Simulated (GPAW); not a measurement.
## Run report: B2H2O, calculation of the molecule and its ions (part 1 of 2)

System: B2H2O.
Method: LDA (PW92)/sz(dzp), scalar-relativistic datasets (GPAW 26.7.0).

The geometry comes from this level: GFN2-xTB.

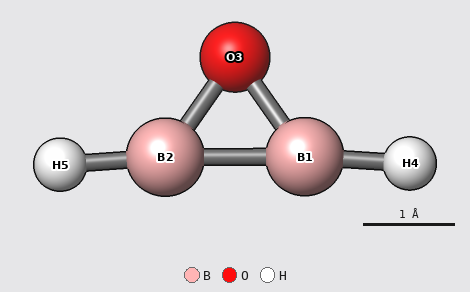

*The structure (ball-and-stick view, seen at a tilt; atoms are numbered from 1 in the order of the input).*

Bond lengths as drawn: B–B 1.53 Å, B–H 1.16 Å and B–O 1.37 Å.

Input (ipea.py)
```python
from ase import Atoms
from gpaw import GPAW

# Geometry
atoms = Atoms('BBOHH',
    positions=[[ -0.692620,  -0.142080,  -0.355400],
               [  0.610460,   0.475000,   0.167750],
               [  0.198480,  -0.804800,   0.453860],
               [ -1.691510,  -0.536390,  -0.788140],
               [  1.575180,   1.008270,   0.521930]])
atoms.center(vacuum=4.5)

energies = {}
for name, charge, unpaired in [('neutral', 0, 0), ('oxidised', 1, 1)]:
    atoms.set_initial_magnetic_moments([unpaired / len(atoms)] * len(atoms))
    gpaw_calc = GPAW(mode='lcao',
                     basis='sz(dzp)',
                     h=0.25,
                     xc='LDA',
                     charge=charge,
                     occupations={'name': 'fermi-dirac', 'width': 0.0, 'fixmagmom': unpaired > 0},
                     maxiter=100,
                     symmetry='off',
                     txt='-')
    atoms.calc = gpaw_calc
    energies[name] = atoms.get_potential_energy()
    print(f'{name:10} {energies[name]:12.5f} eV')

ip = energies['oxidised'] - energies['neutral']
print(f'Vertical IP: {ip:.3f} eV')
```

Launched with:
```bash
python ipea.py
```

Log
```
__  _  _
 | _ |_)|_||  |
 |__||  | ||/\| - 26.7.0

units:  Angstrom and eV
cores:  1
OpenMP: False

Versions:
  Python: 3.12.14
  ASE:    3.29.0
  Numpy:  2.5.5
  Scipy:  1.18.1
  Libxc:  7.0.0

        _gpaw.cpython-312-aarch64-linux-gnu.so

Input parameters:
  mode=LCAO(),
  basis={'default': 'sz(dzp)'},
  charge=0.0,
  h=0.25,
  maxiter=100,
  occupations=Occupations(name='fermi-dirac', width=0.0, fixmagmom=False),
  symmetry=Symmetry(point_group=False, time_reversal=False),
  xc=XC(name='LDA')
        .-----------------------------.
       /|                             |
      / |                             |
     /  |                             |
    /   |                             |
   /    |                             |
  /     |                             |
 *      |                             |
 |      |                             |
 |      |            B  H             |
 |      |         B O                 |
 |      |      H                      |
 |      |                             |
 |      .-----------------------------.
 |     /                             /
 |    /                             /
 |   /                             /
 |  /                             /
 | /                             /
 |/                             /
 *-----------------------------*

Atoms  # Å, Bohr magnetons
|   | symbol |        x |        y |        z |    initial magnetic moments |
|---|--------|----------|----------|----------|-----------------------------|
| 0 |      B | 5.498890 | 5.162720 | 4.932740 | ( 0.0000,  0.0000,  0.0000) |
| 1 |      B | 6.801970 | 5.779800 | 5.455890 | ( 0.0000,  0.0000,  0.0000) |
| 2 |      O | 6.389990 | 4.500000 | 5.742000 | ( 0.0000,  0.0000,  0.0000) |
| 3 |      H | 4.500000 | 4.768410 | 4.500000 | ( 0.0000,  0.0000,  0.0000) |
| 4 |      H | 7.766690 | 6.313070 | 5.810070 | ( 0.0000,  0.0000,  0.0000) |

Unit cell  # Å
| periodic |         x |         y |         z |   lengths |    angles |
|----------|-----------|-----------|-----------|-----------|-----------|
|       no | 12.266690 |  0.000000 |  0.000000 | 12.266690 | 90.000000 |
|       no |  0.000000 | 10.813070 |  0.000000 | 10.813070 | 90.000000 |
|       no |  0.000000 |  0.000000 | 10.310070 | 10.310070 | 90.000000 |

Number of symmetries: 1
Symmetry operations  # r_c * U_cc + t_c -> r_c
|   | kind |            matrix            |
|---|------|------------------------------|
| 0 |  E   |  1, 0, 0,  0, 1, 0,  0, 0, 1 |

BZ-sampling:
  Number of BZ points: 1
  Number of IBZ points: 1

  Monkhorst-Pack size: [1, 1, 1]
  Monkhorst-Pack shift: [0, 0, 0]

K-points  # in reciprocal-cell coordinates
|   |                                coordinates |     weight |
|---|--------------------------------------------|------------|
| 0 | (  0.00000000,   0.00000000,   0.00000000) | 1.00000000 |

basis functions: 14
Spin-components: 1 (collinear spins)
Bands:           13
Projectors:      21
Spin-degeneracy: 2
Datatype:        <class 'float'>

  Storage: CPU
  Wave functions: 1_456 bytes (1_456 per core)

Parallelization:
  kpt:    1
  domain: 1
  band:   1

Density:
  Valence electrons: 14.0
  Components: 1
  Grid points: [48 44 40]
  Charge: 0.0  # |e|

Potential:
  Grid points: [48 44 40]

species:
  B:
    name:    Boron
    Z:       5.0
    valence: 3
    core:    2
    charge:  0.0  # [|e|]
    file:    B.LDA.gz
    compensation charges:
      type: gauss
      rc: 0.20  # [Å]
      lmax: 2
    cutoffs:
      filter: 1.14  # [Å]
      core: 1.42  # [Å]
    projectors
    | kind |    occ | energy [eV] | rcut [Å] |
    |------|--------|-------------|----------|
    |   2s |  2.000 |      -9.383 |    0.635 |
    |   2p |  1.000 |      -3.714 |    0.635 |
    |    s |        |      17.828 |    0.635 |
    |    p |        |      23.498 |    0.635 |
    |    d |        |       0.000 |    0.635 |

    LCAO basis set for B:
      Name: sz(dzp)
      File: B.dzp.basis.gz
      Number of radial functions: 2
      Number of spherical harmonics: 4
        l=0, rc=6.6719 Bohr: 2s-sz confined orbital
        l=1, rc=8.2188 Bohr: 2p-sz confined orbital
      Number of RI-basis functions 0

  O:
    name:    Oxygen
    Z:       8.0
    valence: 6
    core:    2
    charge:  0.0  # [|e|]
    file:    O.LDA.gz
    compensation charges:
      type: gauss
      rc: 0.21  # [Å]
      lmax: 2
    cutoffs:
      filter: 1.17  # [Å]
      core: 0.83  # [Å]
    projectors
    | kind |    occ | energy [eV] | rcut [Å] |
    |------|--------|-------------|----------|
    |   2s |  2.000 |     -23.752 |    0.688 |
    |   2p |  4.000 |      -9.195 |    0.598 |
    |    s |        |       3.459 |    0.688 |
    |    p |        |      18.016 |    0.598 |
    |    d |        |       0.000 |    0.619 |

    LCAO basis set for O:
      Name: sz(dzp)
      File: O.dzp.basis.gz
      Number of radial functions: 2
      Number of spherical harmonics: 4
        l=0, rc=4.3438 Bohr: 2s-sz confined orbital
        l=1, rc=5.3906 Bohr: 2p-sz confined orbital
      Number of RI-basis functions 0

  H:
    name:    Hydrogen
    Z:       1.0
    valence: 1
    core:    0
    charge:  0.0  # [|e|]
    file:    H.LDA.gz
    compensation charges:
      type: gauss
      rc: 0.15  # [Å]
      lmax: 2
    cutoffs:
      filter: 0.85  # [Å]
      core: 0.53  # [Å]
    projectors
    | kind |    occ | energy [eV] | rcut [Å] |
    |------|--------|-------------|----------|
    |   1s |  1.000 |      -6.353 |    0.476 |
    |    s |        |      20.858 |    0.476 |
    |    p |        |       0.000 |    0.476 |

    LCAO basis set for H:
      Name: sz(dzp)
      File: H.dzp.basis.gz
      Number of radial functions: 1
      Number of spherical harmonics: 1
        l=0, rc=6.4219 Bohr: 1s-sz confined orbital
      Number of RI-basis functions 0

Reference energy: -3377.394553  # eV

eigensolver:
  <gpaw.new.lcao.eigensolver.LCAOEigensolver object at 0xf9518bc4e420>
density mixing:
  MSR1-Mixer
  Pratt-step length: 0.05
  Maximum mixing coefficient: 0.75
  Old densities: 10
  SVD Regularization: 0.005
  Good broyden scale: 1.0
  Trust region scale: 1.0
  Backstep threshold: 4.0
  History deletion threshold: 6.0
  Fourier metric: weight=20.0, sigma=0.015

occupation numbers:
  # Zero width

FastPoissonSolver using
    Stencil: 6*3+1=19 point O(h^6) finite-difference Laplacian
    FFT axes: []
    FST axes: [np.int64(2), np.int64(1), np.int64(0)]

xc functional:
  name: None
interpolation: tri-quintic # 5. degree polynomial

        .-----------------------------.
       /|                             |
      / |                             |
     /  |                             |
    /   |                             |
   /    |                             |
  /     |                             |
 *      |                             |
 |      |                             |
 |      |            B  H             |
 |      |         B O                 |
 |      |      H                      |
 |      |                             |
 |      .-----------------------------.
 |     /                             /
 |    /                             /
 |   /                             /
 |  /                             /
 | /                             /
 |/                             /
 *-----------------------------*

Atoms  # Å, Bohr magnetons
|   | symbol |        x |        y |        z |    initial magnetic moments |
|---|--------|----------|----------|----------|-----------------------------|
| 0 |      B | 5.498890 | 5.162720 | 4.932740 | ( 0.0000,  0.0000,  0.0000) |
| 1 |      B | 6.801970 | 5.779800 | 5.455890 | ( 0.0000,  0.0000,  0.0000) |
| 2 |      O | 6.389990 | 4.500000 | 5.742000 | ( 0.0000,  0.0000,  0.0000) |
| 3 |      H | 4.500000 | 4.768410 | 4.500000 | ( 0.0000,  0.0000,  0.0000) |
| 4 |      H | 7.766690 | 6.313070 | 5.810070 | ( 0.0000,  0.0000,  0.0000) |

Unit cell  # Å
| periodic |         x |         y |         z |   lengths |    angles |
|----------|-----------|-----------|-----------|-----------|-----------|
|       no | 12.266690 |  0.000000 |  0.000000 | 12.266690 | 90.000000 |
|       no |  0.000000 | 10.813070 |  0.000000 | 10.813070 | 90.000000 |
|       no |  0.000000 |  0.000000 | 10.310070 | 10.310070 | 90.000000 |

Number of symmetries: 1
Symmetry operations  # r_c * U_cc + t_c -> r_c
|   | kind |            matrix            |
|---|------|------------------------------|
| 0 |  E   |  1, 0, 0,  0, 1, 0,  0, 0, 1 |

BZ-sampling:
  Number of BZ points: 1
  Number of IBZ points: 1

  Monkhorst-Pack size: [1, 1, 1]
  Monkhorst-Pack shift: [0, 0, 0]

K-points  # in reciprocal-cell coordinates
|   |                                coordinates |     weight |
|---|--------------------------------------------|------------|
| 0 | (  0.00000000,   0.00000000,   0.00000000) | 1.00000000 |

basis functions: 14
Spin-components: 1 (collinear spins)
Bands:           13
Projectors:      21
Spin-degeneracy: 2
Datatype:        <class 'float'>

  Storage: CPU
  Wave functions: 1_456 bytes (1_456 per core)

Parallelization:
  kpt:    1
  domain: 1
  band:   1

Density:
  Valence electrons: 14.0
  Components: 1
  Grid points: [48 44 40]
  Charge: 0.0  # |e|

Potential:
  Grid points: [48 44 40]

species:
  B:
    name:    Boron
    Z:       5.0
    valence: 3
    core:    2
    charge:  0.0  # [|e|]
    file:    B.LDA.gz
    compensation charges:
      type: gauss
      rc: 0.20  # [Å]
      lmax: 2
    cutoffs:
      filter: 1.14  # [Å]
      core: 1.42  # [Å]
    projectors
    | kind |    occ | energy [eV] | rcut [Å] |
    |------|--------|-------------|----------|
    |   2s |  2.000 |      -9.383 |    0.635 |
    |   2p |  1.000 |      -3.714 |    0.635 |
    |    s |        |      17.828 |    0.635 |
    |    p |        |      23.498 |    0.635 |
    |    d |        |       0.000 |    0.635 |

    LCAO basis set for B:
      Name: sz(dzp)
      File: B.dzp.basis.gz
      Number of radial functions: 2
      Number of spherical harmonics: 4
        l=0, rc=6.6719 Bohr: 2s-sz confined orbital
        l=1, rc=8.2188 Bohr: 2p-sz confined orbital
      Number of RI-basis functions 0

  O:
    name:    Oxygen
    Z:       8.0
    valence: 6
    core:    2
    charge:  0.0  # [|e|]
    file:    O.LDA.gz
    compensation charges:
      type: gauss
      rc: 0.21  # [Å]
      lmax: 2
    cutoffs:
      filter: 1.17  # [Å]
      core: 0.83  # [Å]
    projectors
    | kind |    occ | energy [eV] | rcut [Å] |
    |------|--------|-------------|----------|
    |   2s |  2.000 |     -23.752 |    0.688 |
    |   2p |  4.000 |      -9.195 |    0.598 |
    |    s |        |       3.459 |    0.688 |
    |    p |        |      18.016 |    0.598 |
    |    d |        |       0.000 |    0.619 |

    LCAO basis set for O:
      Name: sz(dzp)
      File: O.dzp.basis.gz
      Number of radial functions: 2
      Number of spherical harmonics: 4
        l=0, rc=4.3438 Bohr: 2s-sz confined orbital
        l=1, rc=5.3906 Bohr: 2p-sz confined orbital
      Number of RI-basis functions 0

  H:
    name:    Hydrogen
    Z:       1.0
    valence: 1
    core:    0
    charge:  0.0  # [|e|]
    file:    H.LDA.gz
    compensation charges:
      type: gauss
      rc: 0.15  # [Å]
      lmax: 2
    cutoffs:
      filter: 0.85  # [Å]
      core: 0.53  # [Å]
    projectors
    | kind |    occ | energy [eV] | rcut [Å] |
    |------|--------|-------------|----------|
    |   1s |  1.000 |      -6.353 |    0.476 |
    |    s |        |      20.858 |    0.476 |
    |    p |        |       0.000 |    0.476 |

    LCAO basis set for H:
      Name: sz(dzp)
      File: H.dzp.basis.gz
      Number of radial functions: 1
      Number of spherical harmonics: 1
        l=0, rc=6.4219 Bohr: 1s-sz confined orbital
      Number of RI-basis functions 0

Reference energy: -3377.394553  # eV

eigensolver:
  <gpaw.new.lcao.eigensolver.LCAOEigensolver object at 0xf9518bcae720>
density mixing:
  MSR1-Mixer
  Pratt-step length: 0.05
  Maximum mixing coefficient: 0.75
  Old densities: 10
  SVD Regularization: 0.005
  Good broyden scale: 1.0
  Trust region scale: 1.0
  Backstep threshold: 4.0
  History deletion threshold: 6.0
  Fourier metric: weight=20.0, sigma=0.015

occupation numbers:
  # Zero width

FastPoissonSolver using
    Stencil: 6*3+1=19 point O(h^6) finite-difference Laplacian
    FFT axes: []
    FST axes: [np.int64(2), np.int64(1), np.int64(0)]

xc functional:
  name: None
interpolation: tri-quintic # 5. degree polynomial

Initialization done in: 1.041 s

convergence criteria:
- Maximum [total energy] change in last 3 cyles: 0.0005 eV / valence electron
- Maximum integral of absolute [dens]ity change: 0.0001 electrons / valence electron
- Maximum integral of absolute [eigenst]ate change: 4e-08 eV^2 / valence electron
maximum number of iterations: 100

SCF iterations
|iter     |     time |      energy | eigst |  dens |
|---------|----------|-------------|-------|-------|
|iter:   1| 00:00:01 |  -19.802996 |      c|       |
|iter:   2| 00:00:01 |  -19.658943 |      c| -0.91 |
|iter:   3| 00:00:01 |  -18.866422 |      c| -0.94 |
|iter:   4| 00:00:01 |  -18.814453 |      c| -1.47 |
|iter:   5| 00:00:01 |  -18.807571 |      c| -2.05 |
|iter:   6| 00:00:02 |  -18.807257 |      c| -2.48 |
|iter:   7| 00:00:02 |  -18.807248c|      c| -3.29 |
|iter:   8| 00:00:02 |  -18.807248c|      c| -3.90 |
|iter:   9| 00:00:02 |  -18.807248c|      c| -4.91c|

Converged in 9 steps
SCF loop duration: 0.873 s (0.097 s/step)
Energy contributions relative to reference atoms: (reference = -3377.394553)

Energy contributions:
  Kinetic:           9.684893
  Coulomb:          -9.266397
  Zero:              0.983873
  External:          0.000000
  Xc:              -20.209616
  Entropy:           0.000000
  Spinorbit:         0.000000
  ----------------------------
  Free energy:     -18.807248
  Extrapolated:    -18.807248

dipole moment: (0.008380, -0.036245, 0.020340)  # |e|*Ang
```

Timing: the GPAW run behind this (5 atoms in its input) took 5.4 s on one thread of Arm Neoverse V2. The host was shared, so the time is rough.
